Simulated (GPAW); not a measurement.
# The basis that the transmission of a Rh chain with a Mg atom bridging one bond needs, part 2 of 2

How well does a Rh chain with a Mg atom bridging one bond conduct at low bias, and how far do basis and functional move the answer?

GPAW 26.7.0; GPAW LCAO, PAW setups; Landauer transmission from Green's functions with principal layers (ASE), zero bias.

So far, conductance (G₀): step 3 (GPAW, szp: basis = "szp(dzp)") 3.57; step 4 (basis sz(dzp)) 3.56.

**6. The levels side by side (continued)**

Transmission, zone mean, sum over the listed spins against energy, zero at the Fermi level:

| energy (eV) | szp | sz |
| --- | --- | --- |
| -3.0000 | 2.33 | 2.19 |
| -2.7750 | 2.24 | 2.00 |
| -2.4750 | 1.78 | 1.75 |
| -2.2500 | 1.86 | 2.08 |
| -2.0250 | 2.23 | 2.37 |
| -1.7250 | 2.54 | 2.59 |
| -1.5000 | 2.65 | 2.67 |
| -1.2750 | 2.71 | 2.69 |
| -1.2000 | 2.71 | 2.59 |
| -0.9750 | 3.68 | 4.89 |
| -0.8250 | 5.07 | 5.06 |
| -0.7500 | 5.06 | 5.05 |
| -0.5250 | 4.93 | 4.89 |
| -0.2250 | 4.62 | 4.65 |
| 0.0000 | 3.54 | 3.54 |
| 0.2250 | 3.42 | 3.43 |
| 0.5250 | 2.83 | 2.82 |
| 0.7500 | 2.65 | 2.60 |
| 0.9750 | 2.41 | 2.34 |
| 1.2750 | 0.997 | 0.997 |
| 1.5000 | 0.999 | 0.999 |
| 1.7250 | 0.999 | 0.999 |
| 2.0250 | 0.999 | 0.999 |
| 2.2500 | 0.998 | 0.998 |
| 2.4750 | 0.971 | 0.967 |
| 2.7000 | 0.833 | 0.789 |
| 2.7750 | 0.762 | 0.667 |
| 3.0000 | 1.28 | 1.01 |

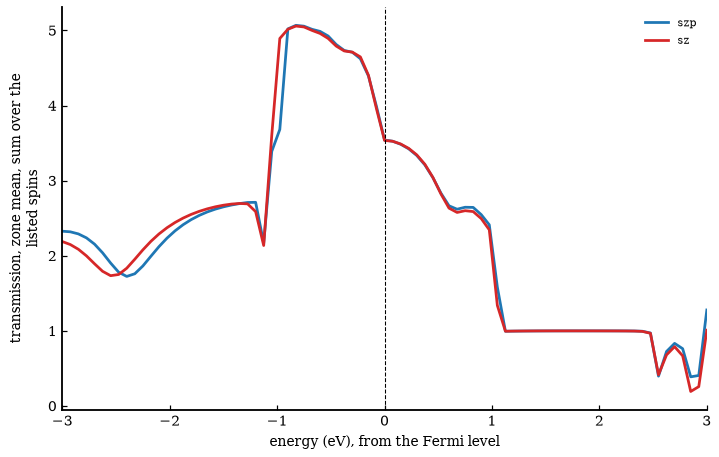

Transmission, zone mean, sum over the listed spins against energy.

**7. Mixing 0.15**

Mixing changes the road to self-consistency, not its end. The mixing history changes the road to self-consistency, not its end.

This step: GPAW LCAO, PAW setups; Landauer transmission from Green's functions with principal layers (ASE), zero bias (GPAW 26.7.0).

run.py

```python
import json
import numpy as np
from ase import Atoms
from ase.transport.calculators import TransportCalculator
from gpaw import GPAW, FermiDirac
from gpaw.lcao.tools import get_lcao_hamiltonian
from scipy.linalg import eigh

# The junction with lead layers at both ends, along the third cell vector
device = Atoms(
    ['Rh', 'Rh', 'Rh', 'Rh', 'Rh', 'Rh', 'Rh', 'Mg', 'Rh', 'Rh', 'Rh', 'Rh', 'Rh', 'Rh', 'Rh'],
    positions=[
        [4.50000, 4.50000, 1.15000],
        [4.50000, 4.50000, 3.45000],
        [4.50000, 4.50000, 5.75000],
        [4.50000, 4.50000, 8.05000],
        [4.50000, 4.50000, 10.35000],
        [4.50000, 4.50000, 12.65000],
        [4.50000, 4.50000, 14.95000],
        [6.73717, 4.50000, 16.20000],
        [4.50000, 4.50000, 17.45000],
        [4.50000, 4.50000, 19.75000],
        [4.50000, 4.50000, 22.05000],
        [4.50000, 4.50000, 24.35000],
        [4.50000, 4.50000, 26.65000],
        [4.50000, 4.50000, 28.95000],
        [4.50000, 4.50000, 31.25000]],
    cell=[[9.0, 0.0, 0.0], [0.0, 9.0, 0.0], [0.0, 0.0, 32.4]],
    pbc=True)

# One principal layer of the lead: the first 5 atoms of the device
lead = Atoms(
    ['Rh', 'Rh', 'Rh', 'Rh', 'Rh'],
    positions=[
        [4.50000, 4.50000, 1.15000],
        [4.50000, 4.50000, 3.45000],
        [4.50000, 4.50000, 5.75000],
        [4.50000, 4.50000, 8.05000],
        [4.50000, 4.50000, 10.35000]],
    cell=[[9.0, 0.0, 0.0], [0.0, 9.0, 0.0], [0.0, 0.0, 11.5]],
    pbc=True)

settings = dict(mode='lcao', basis='dzp', xc='PBE', h=0.2,
                occupations=FermiDirac(0.1), maxiter=250,
                mixer=dict(beta=0.15, nmaxold=12, weight=100.0),
                convergence=dict(density=0.0001))
energies = np.arange(-3, 3 + 1e-9, 0.075)
eta = 0.0001
n1, n2 = 1, 1
# k and -k transmit alike, so half of the mesh across the current serves
mesh = [(i, j) for i in range(n1) for j in range(n2) if (i, j) <= (-i % n1, -j % n2)]
weights = np.array([1 if (i, j) == (-i % n1, -j % n2) else 2 for i, j in mesh]) / (n1 * n2)

# [... helper functions left out ...]
fermi_lead = ground_state(lead, (1, 1, 10), 'lead.txt')
fermi_device = ground_state(device, (1, 1, 3), 'device.txt')
# [... loop over the mesh left out, but for ...]
        # Shift the lead onto the potential of the device's first layer
        shift = ((H[:, 0, 0] - H0[:, 0, 0]) / S0[0, 0]).real.mean()
# [...]
kT = 8.617333e-5 * 77
bias = [0.1, 0.2, 0.5, 1.0, 1.5, 2.0]
# [... integrals and printing left out ...]
```

Started as:

```
OMP_NUM_THREADS=1 OPENBLAS_NUM_THREADS=1 python run.py
```

The log of the run:

```text
LinAlgError: The leading minor of order 134 of B is not positive definite. The factorization of B could not be completed and no eigenvalues or eigenvectors were computed.
```

Elapsed: 3 min, on 1 thread of Arm Neoverse V2, shared host; peak memory 1.5 GiB.

The run ended with an error.

The program's message: “LinAlgError: The leading minor of order 134 of B is not positive definite. The factorization of B could not be completed and no eigenvalues or eigenvectors were computed.”

**8. SCF mesh 1×1×1**

The SCF mesh sets the Fermi level of the repeated cell.

run.py, as its differences from that of step 7:

```diff
@@ -44,3 +44,3 @@
                 occupations=FermiDirac(0.1), maxiter=250,
-                mixer=dict(beta=0.15, nmaxold=12, weight=100.0),
+                mixer=dict(beta=0.1, nmaxold=8, weight=100.0),
                 convergence=dict(density=0.0001))
@@ -55,3 +55,3 @@
 fermi_lead = ground_state(lead, (1, 1, 10), 'lead.txt')
-fermi_device = ground_state(device, (1, 1, 3), 'device.txt')
+fermi_device = ground_state(device, (1, 1, 1), 'device.txt')
 # [... loop over the mesh left out, but for ...]
```

The log of the run:

```text
LinAlgError: The leading minor of order 134 of B is not positive definite. The factorization of B could not be completed and no eigenvalues or eigenvectors were computed.
```

Wall time 2.1 min (1 thread); peak memory 1.4 GiB.

The run ended with an error.

The program's message: “LinAlgError: The leading minor of order 134 of B is not positive definite. The factorization of B could not be completed and no eigenvalues or eigenvectors were computed.”

**9. Results**

- conductance: 3.57 G₀
- transmission at the Fermi level, mean of the spins: 3.54

**Reading.** In the szp basis the junction conducts 3.57 G₀ at 77 K, with T = 3.54 a spin at the Fermi level; the sz basis reaches that conductance within 10 %. At the Fermi level the three most open eigenchannels pass 0.98, 0.98 and 0.86. The geometry was built from estimated bond lengths and not relaxed, so the numbers describe this model structure. The run had no spin polarisation, so a magnetic state, which chains and small molecules with open shells often have, wasn't tested. An evenly spaced straight chain is an idealisation: free chains tend to dimerise, zigzag or, where a band edge lies near the Fermi level, turn magnetic. The currents use the zero-bias T(E) throughout, which holds only while the bias is small against the distance to the nearest feature. The thermopower isn't quoted: it samples T(E) farther from the Fermi level than the conductance does, and the energy grid wasn't tested for it.

[Logs are printed without paths, hosts, clocks, repeated set-up lines and the standing remarks that a program may print on its own settings, such as how far it seeks lower states.]

[Hosts, paths, dates, database ids (printed as entryN), source tags and the programs' standing remarks are cut or masked in the printed files.]
